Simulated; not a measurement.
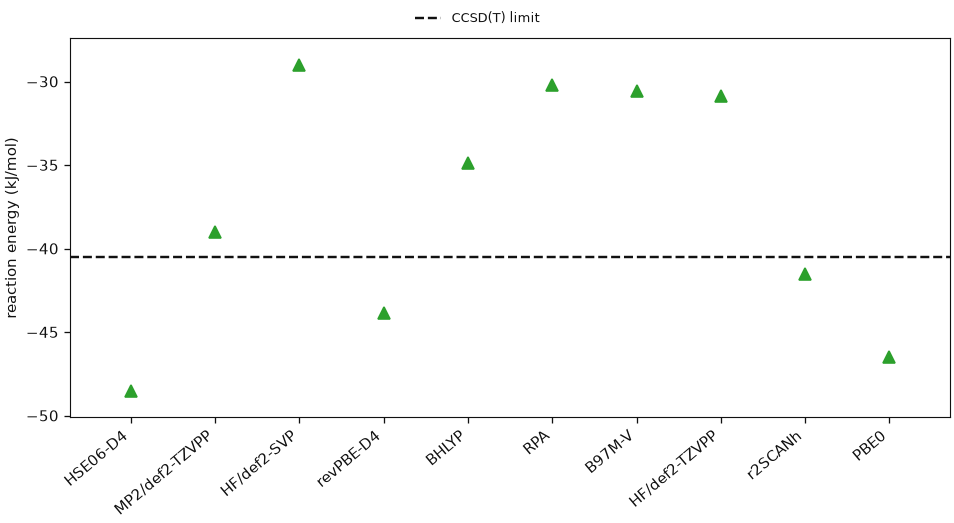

Electronic reaction energy of C₂H₈GeO (CC[O][GeH3]) + SiH₄Se ([SiH3][SeH]) → GeSiH₆Se ([SiH3][Se][GeH3]) + C₂H₆O (CCO) (SMILES in brackets) at several levels (functionals in def2-TZVPP unless a basis is named), isolated molecules at PBE0-D4 triple-zeta geometries, minima by their frequencies, no zero-point or thermal terms. The line is frozen-core CCSD(T) at the basis limit (MP2 extrapolated from triple and quadruple zeta, plus CCSD(T) less MP2 in a smaller set). RPA holds a correlation term that converges slowly with the basis, so part of the distance to the limit is basis error. No dispersion term is added to BHLYP, r2SCANh and PBE0. The distance of MP2/def2-TZVPP and HF/def2-SVP to the limit includes basis error. The limit lies 4.9 kJ/mol from CCSD(T)/def2-TZVPP, so the line itself is uncertain by a part of that.

**What do zero-point energy and temperature add?**

Zero-point change 9.0 kJ/mol; at 298.15 K and 1 bar the CCSD(T) limit plus thermal terms gives an enthalpy of reaction of −30.8 and a free energy of −33.6 kJ/mol (harmonic PBE0-D4 modes, ideal gas).

**Which level comes closest to the line (CCSD(T) limit), and which misses most?**

Closest r2SCANh (−41.5 kJ/mol), against −40.5 kJ/mol; farthest HF/def2-SVP (−29.0 kJ/mol).

Caveats: no scalar relativity up to krypton; outer-core shells are correlated without core-valence functions, which makes the correlated values less sure; one conformer of each flexible molecule.
